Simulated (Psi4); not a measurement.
**Single-point calculation, with input and output: SiNH4ClO**

The run: single-point calculation of SiNH4ClO, multiplicity 3, SMILES N[SiH](O)Cl. Method and program: DSD-PBEP86/6-31G*, UKS (Psi4 1.11).

The geometry is that of the parent species in another charge or spin state. The geometry comes from this level: PBE0-D4/def2-TZVP.

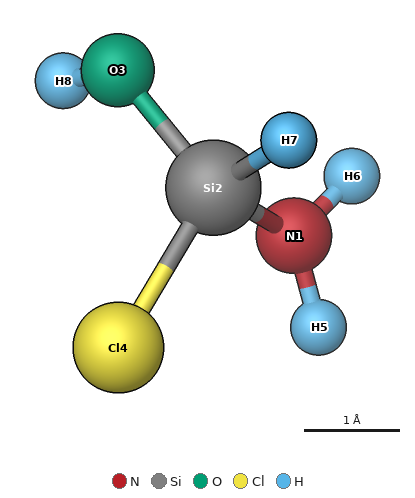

The structure (ball-and-stick view, seen at a tilt; atoms are numbered from 1 in the order of the input). Bond lengths as drawn: Cl–Si 2.06 Å, H–N 1.01 Å, H–O 0.96 Å, H–Si 1.47 Å, N–Si 1.70 Å and O–Si 1.63 Å.

### Input file (calc.py)
```python
import psi4

psi4.set_memory('1600 MB')
psi4.set_num_threads(1)
psi4.core.set_output_file('psi4.out', False)

geom = psi4.geometry("""
0 3
N     -1.41691665     1.67354146    -0.54613085
Si     0.99097238    -0.42745605    -0.21788542
O      1.04180601    -1.62762111     2.62086116
Cl     0.32711159    -3.10217441    -2.96101186
H     -2.30017464     1.88594667    -2.21608183
H     -1.52482001     3.23596702     0.53479249
H      3.58424354     0.52383208    -0.58316948
H     -0.52817845    -2.26993902     3.26299010
units bohr
symmetry c1
""")

options = {'reference': 'uks', 'puream': True, 'e_convergence': 1e-09, 'd_convergence': 1e-08, 'scf_type': 'pk', 'dft_radial_points': 99, 'dft_spherical_points': 590, 'num_frozen_docc': 12, 'maxiter': 100}
psi4.set_options(options)

E, wfn = psi4.energy('dsd-pbep86/6-31G*', return_wfn=True)
print(f'dsd-pbep86/6-31G* energy: {E:.10f} Eh')
```

Run as:
```bash
python calc.py
```

### The program's output
```
=> Loading Basis Set <=

    Name: 6-31G*
    Role: ORBITAL
    Keyword: BASIS

         ---------------------------------------------------------
                                   SCF
                              UKS Reference
                        1 Threads,   1525 MiB Core
         ---------------------------------------------------------

  ==> Geometry <==

    Molecular point group: c1
    Full point group: C1

    Geometry (in Bohr), charge = 0, multiplicity = 3:

       Center              X                  Y                   Z               Mass
    ------------   -----------------  -----------------  -----------------  -----------------
         N           -1.780005248184     2.907210094389     0.220660747804    14.003074004430
         SI           0.627883781816     0.806212584389     0.548906177804    27.976926534650
         O            0.678717411816    -0.393952475611     3.387652757804    15.994914619570
         CL          -0.035977008184    -1.868505775611    -2.194220262196    34.968852682000
         H           -2.663263238184     3.119615304389    -1.449290232196     1.007825032230
         H           -1.887908608184     4.469635654389     1.301584087804     1.007825032230
         H            3.221154941816     1.757500714389     0.183622117804     1.007825032230
         H           -0.891267048184    -1.036270385611     4.029781697804     1.007825032230

  Running in c1 symmetry.

  Rotational constants: A =      0.21839  B =      0.11444  C =      0.08350 [cm^-1]
  Rotational constants: A =   6547.11981  B =   3430.81627  C =   2503.36191 [MHz]
  Nuclear repulsion =  228.759091881909143

  Charge       = 0
  Multiplicity = 3
  Electrons    = 50
  Nalpha       = 26
  Nbeta        = 24

  ==> Algorithm <==

  SCF Algorithm Type is PK.
  DIIS enabled.
  MOM disabled.
  Fractional occupation disabled.
  Guess Type is SAD.
  Energy threshold   = 1.00e-09
  Density threshold  = 1.00e-08
  Integral threshold = 1.00e-12

  ==> Primary Basis <==

  Basis Set: 6-31G*
    Blend: 6-31G*
    Number of shells: 36
    Number of basis functions: 72
    Number of Cartesian functions: 76
    Spherical Harmonics?: true
    Max angular momentum: 2

  ==> DFT Potential <==

   => LibXC <=

    Version 7.1.2

   => Composite Functional: DSD-PBEP86 <=

    DSD-PBEP86 SCS Double Hybrid XC Functional (not dispersion corrected)

    Deriv               =              1
    GGA                 =           TRUE
    Meta                =          FALSE

    Exchange Hybrid     =           TRUE
    MP2 Hybrid          =           TRUE

   => Exchange Functionals <=

    0.2800     XC_GGA_X_PBE

   => Exact (HF) Exchange <=

    0.7200               HF

   => Correlation Functionals <=

    0.4400     XC_GGA_C_P86

   => MP2 Correlation <=

    MP2 SCS Hybrid      =           TRUE
    MP2 OS Alpha        =       0.510000
    MP2 SS Alpha        =       0.360000

   => LibXC Density Thresholds  <==

    XC_GGA_C_P86:  1.00E-15
    XC_GGA_X_PBE:  1.00E-15

   => Molecular Quadrature <=

    Radial Scheme          =       TREUTLER
    Pruning Scheme         =           NONE
    Nuclear Scheme         =       TREUTLER

    Blocking Scheme        =         OCTREE
    BS radius alpha        =              1
    Pruning alpha          =              1
    Radial Points          =             99
    Spherical Points       =            590
    Total Points           =         442359
    Total Blocks           =           3183
    Max Points             =            256
    Max Functions          =             70
    Weights Tolerance      =       1.00E-15

  ==> Integral Setup <==

  Using in-core PK algorithm.
   Calculation information:
      Number of atoms:                   8
      Number of AO shells:              36
      Number of primitives:            100
      Number of atomic orbitals:        76
      Number of basis functions:        72

      Integral cutoff                 1.00e-12
      Number of threads:                 1

  Performing in-core PK
  Using 6909012 doubles for integral storage.
  We computed 203186 shell quartets total.
  Whereas there are 222111 unique shell quartets.

  ==> DiskJK: Disk-Based J/K Matrices <==

    J tasked:                  Yes
    K tasked:                  Yes
    wK tasked:                  No
    Memory [MiB]:              382
    Schwarz Cutoff:          1E-12

  Cached 100.0% of DFT collocation blocks in 0.744 [GiB].

  Minimum eigenvalue in the overlap matrix is 1.5763866341E-02.
  Reciprocal condition number of the overlap matrix is 3.6020430236E-03.
    Using symmetric orthogonalization.

  ==> Pre-Iterations <==

  SCF Guess: Superposition of Atomic Densities via on-the-fly atomic UHF (no occupation information).

   -------------------------
    Irrep   Nso     Nmo
   -------------------------
     A         72      72
   -------------------------
    Total      72      72
   -------------------------

  ==> Iterations <==

                        Total Energy        Delta E     RMS |[F,P]|

   @UKS iter SAD:  -880.39061607691576   -8.80391e+02   0.00000e+00
   @UKS iter   1:  -880.39772852829412   -7.11245e-03   9.34578e-03 DIIS/ADIIS
   @UKS iter   2:  -880.40183892578386   -4.11040e-03   1.03476e-02 DIIS/ADIIS
   @UKS iter   3:  -880.63557145868310   -2.33733e-01   1.04297e-03 DIIS/ADIIS
   @UKS iter   4:  -880.65367090432744   -1.80994e-02   8.91721e-04 DIIS/ADIIS
   @UKS iter   5:  -880.66814891826732   -1.44780e-02   6.70710e-04 DIIS/ADIIS
   @UKS iter   6:  -880.68357647140124   -1.54276e-02   4.83120e-04 DIIS/ADIIS
   @UKS iter   7:  -880.68651084209523   -2.93437e-03   4.73011e-04 DIIS/ADIIS
   @UKS iter   8:  -880.69435524498306   -7.84440e-03   3.67846e-04 DIIS/ADIIS
   @UKS iter   9:  -880.69903073220200   -4.67549e-03   1.92435e-04 DIIS/ADIIS
   @UKS iter  10:  -880.70077319443851   -1.74246e-03   1.39596e-04 DIIS/ADIIS
   @UKS iter  11:  -880.70173698952556   -9.63795e-04   7.71806e-05 DIIS
   @UKS iter  12:  -880.70188087936708   -1.43890e-04   4.96766e-05 DIIS
   @UKS iter  13:  -880.70192203010322   -4.11507e-05   2.12032e-05 DIIS
   @UKS iter  14:  -880.70194090393397   -1.88738e-05   1.30462e-05 DIIS
   @UKS iter  15:  -880.70194789230152   -6.98837e-06   6.20530e-06 DIIS
   @UKS iter  16:  -880.70194921601922   -1.32372e-06   3.57193e-06 DIIS
   @UKS iter  17:  -880.70194949664881   -2.80630e-07   1.45082e-06 DIIS
   @UKS iter  18:  -880.70194955524880   -5.86000e-08   7.64334e-07 DIIS
   @UKS iter  19:  -880.70194956624584   -1.09970e-08   4.23697e-07 DIIS
   @UKS iter  20:  -880.70194956998967   -3.74382e-09   1.64376e-07 DIIS
   @UKS iter  21:  -880.70194957040451   -4.14843e-10   5.54560e-08 DIIS
   @UKS iter  22:  -880.70194957044453   -4.00178e-11   2.14897e-08 DIIS
   @UKS iter  23:  -880.70194957045260   -8.07177e-12   7.92410e-09 DIIS
  Energy and wave function converged.

  ==> Post-Iterations <==

   Electrons on quadrature grid:
      Nalpha   =   26.0000003162 ; deviation = 3.162e-07
      Nbeta    =   23.9999999897 ; deviation = -1.034e-08
      Ntotal   =   50.0000003058 ; deviation = 3.058e-07

   @Spin Contamination Metric:   5.665241836E-03
   @S^2 Expected:                2.000000000E+00
   @S^2 Observed:                2.005665242E+00
   @S   Expected:                1.000000000E+00
   @S   Observed:                1.000000000E+00

    Orbital Energies [Eh]
    ---------------------

    Alpha Occupied:

       1A   -103.662053     2A    -67.928248     3A    -20.089088
       4A    -15.260906     5A    -10.178399     6A     -7.743503
       7A     -7.739930     8A     -7.739854     9A     -5.920661
      10A     -4.112316    11A     -4.110760    12A     -4.108924
      13A     -1.260448    14A     -1.215231    15A     -1.018071
      16A     -0.747269    17A     -0.726997    18A     -0.674051
      19A     -0.608184    20A     -0.557220    21A     -0.518542
      22A     -0.499805    23A     -0.466704    24A     -0.430731
      25A     -0.427061    26A     -0.083176

    Alpha Virtual:

      27A      0.101660    28A      0.115991    29A      0.148770
      30A      0.164841    31A      0.209911    32A      0.220771
      33A      0.261546    34A      0.319001    35A      0.391164
      36A      0.428648    37A      0.510196    38A      0.544741
      39A      0.588427    40A      0.634451    41A      0.671181
      42A      0.701486    43A      0.731643    44A      0.778665
      45A      0.876438    46A      0.937402    47A      0.962913
      48A      0.994958    49A      1.006859    50A      1.029517
      51A      1.041155    52A      1.074727    53A      1.105821
      54A      1.127402    55A      1.164120    56A      1.185030
      57A      1.210526    58A      1.279660    59A      1.308069
      60A      1.395860    61A      1.460832    62A      1.669540
      63A      1.740076    64A      1.837972    65A      1.916079
      66A      2.057978    67A      2.126807    68A      2.244021
      69A      2.446936    70A      2.523382    71A      2.628709
      72A      2.820906

    Beta Occupied:

       1A   -103.661749     2A    -67.928036     3A    -20.086954
       4A    -15.222266     5A    -10.178038     6A     -7.743281
       7A     -7.739634     8A     -7.739043     9A     -5.920275
      10A     -4.111335    11A     -4.110486    12A     -4.109136
      13A     -1.252487    14A     -1.098130    15A     -1.013709
      16A     -0.728404    17A     -0.692987    18A     -0.657654
      19A     -0.550206    20A     -0.526573    21A     -0.486768
      22A     -0.462179    23A     -0.427725    24A     -0.422835

    Beta Virtual:

      25A     -0.096041    26A      0.119940    27A      0.122454
      28A      0.136469    29A      0.196273    30A      0.205469
      31A      0.232138    32A      0.243410    33A      0.278748
      34A      0.327877    35A      0.412558    36A      0.437331
      37A      0.512905    38A      0.554284    39A      0.601224
      40A      0.639119    41A      0.686551    42A      0.715263
      43A      0.761854    44A      0.789580    45A      0.935396
      46A      0.967277    47A      0.999962    48A      1.013908
      49A      1.023503    50A      1.036130    51A      1.062429
      52A      1.087175    53A      1.108807    54A      1.140135
      55A      1.180012    56A      1.193170    57A      1.223311
      58A      1.305254    59A      1.342435    60A      1.402447
      61A      1.464255    62A      1.680295    63A      1.816319
      64A      1.897834    65A      1.918557    66A      2.068809
      67A      2.148672    68A      2.314743    69A      2.482990
      70A      2.548135    71A      2.630697    72A      2.824647

    Final Occupation by Irrep:
              A
    DOCC [    24 ]
    SOCC [     2 ]
    NA   [    26 ]
    NB   [    24 ]

  @UKS Final Energy:  -880.70194957045260

   => Energetics <=

    Nuclear Repulsion Energy =            228.7590918819091428
    One-Electron Energy =               -1670.8598698292269091
    Two-Electron Energy =                 580.2075057219354903
    DFT Exchange-Correlation Energy =     -18.8086773450703149
    Empirical Dispersion Energy =           0.0000000000000000
    VV10 Nonlocal Energy =                  0.0000000000000000
    Total Energy =                       -880.7019495704525980

  UHF NO Occupations:
  HONO-2 :   24  A 1.9982427
  HONO-1 :   25  A 1.0000000
  HONO-0 :   26  A 1.0000000
  LUNO+0 :   27  A 0.0017573
  LUNO+1 :   28  A 0.0005129
  LUNO+2 :   29  A 0.0002410
  LUNO+3 :   30  A 0.0001776

Computation Completed

Properties will be evaluated at   0.000000,   0.000000,   0.000000 [a0]

Properties computed using the SCF density matrix

 Multipole Moments:

 ------------------------------------------------------------------------------------
     Multipole            Electronic (a.u.)      Nuclear  (a.u.)        Total (a.u.)
 ------------------------------------------------------------------------------------

 L = 1.  Multiply by 2.5417464519 to convert [e a0] to [Debye]
 Dipole X            :          0.3855875           -1.0728176           -0.6872301
 Dipole Y            :         -4.7569754            5.0317101            0.2747348
 Dipole Z            :         -2.9265399            3.0944870            0.1679471
 Magnitude           :                                                    0.7589273

 ------------------------------------------------------------------------------------

	total time  =         24 seconds =       0.40 minutes

   => Loading Basis Set <=

    Name: (6-31G* AUX)
    Role: RIFIT
    Keyword: DF_BASIS_MP2

	 --------------------------------------------------------
	                          DF-MP2
	      2nd-Order Density-Fitted Moller-Plesset Theory
	              UMP2 Wavefunction,   1 Threads

	 --------------------------------------------------------

	 --------------------------------------------------------
	                 NBF =    72, NAUX =   320
	 --------------------------------------------------------
	   CLASS    FOCC     OCC    AOCC    AVIR     VIR    FVIR
	   ALPHA      12      26      14      46      46       0
	    BETA      12      24      12      48      48       0
	 --------------------------------------------------------

	-----------------------------------------------------------
	 ==================> DF-MP2 Energies <====================
	-----------------------------------------------------------
	 Reference Energy          =    -880.7019495704525980 [Eh]
	 Singles Energy            =      -0.0000000000000000 [Eh]
	 Same-Spin Energy          =      -0.1570122547279678 [Eh]
	 Opposite-Spin Energy      =      -0.4289432043226305 [Eh]
	 Correlation Energy        =      -0.5859554590505983 [Eh]
	 Total Energy              =    -881.2879050295032357 [Eh]
	-----------------------------------------------------------
	 ================> DF-SCS-MP2 Energies <==================
	-----------------------------------------------------------
	 SCS Same-Spin Scale       =       0.3600000000000000 [-]
	 SCS Opposite-Spin Scale   =       0.5100000000000000 [-]
	 SCS Same-Spin Energy      =      -0.0565244117020684 [Eh]
	 SCS Opposite-Spin Energy  =      -0.2187610342045416 [Eh]
	 SCS Correlation Energy    =      -0.5670692634298125 [Eh]
	 SCS Total Energy          =    -881.2690188338824555 [Eh]
	-----------------------------------------------------------

    DSD-PBEP86 Energy Summary
    -------------------------
    DFT Reference Energy                  =  -880.7019495704525980
    Scaled MP2 Correlation                =    -0.2752854459066100
    @Final double-hybrid DFT total energy =  -880.9772350163592591

	total time  =          0 seconds =       0.00 minutes
```

### Standard output
```
dsd-pbep86/6-31G* energy: -880.9772350164 Eh
```

### Key numbers

```csv
quantity,value
outcome,converged
total energy,−880.977235 hartree
SCF energy,−880.701950 hartree
basis functions,72
⟨S²⟩,2.006
hardware,"1 thread of Intel Xeon (Granite Rapids), 32 GiB of memory available, shared host"
wall time,25 s
peak memory,1 GiB
```
